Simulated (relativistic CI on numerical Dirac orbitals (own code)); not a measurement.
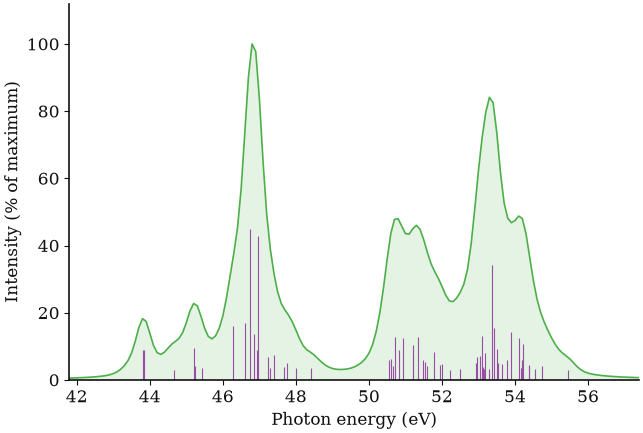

N₆,₇ X-ray absorption of Re VII (Re⁶⁺), [Xe] 4f¹⁴ 5d, in a field of Oh symmetry with 10Dq = 52,400 cm⁻¹. Sticks are the strongest transitions, on a scale of their own. Multiplet model: relativistic Dirac–Coulomb–Breit theory, one configuration a step, Slater integrals scaled by 0.8, 300 K, Voigt broadening (Lorentzian 0.3 eV, Gaussian 0.3 eV full widths), computed with a radial Dirac CI code.

Question: What does the spectrum show?

Answer: The main maxima lie at 43.8 eV (18), 45.2 eV (23), 46.8 eV (100), 50.8 eV (48), 51.3 eV (46), 53.3 eV (84) and 54.1 eV (49), heights in % of the largest; the centroid is at 50.2 eV. The ground state has S = 0.50.

Caveat: free-ion energies, so absolute edge positions are off by a few eV from solids.
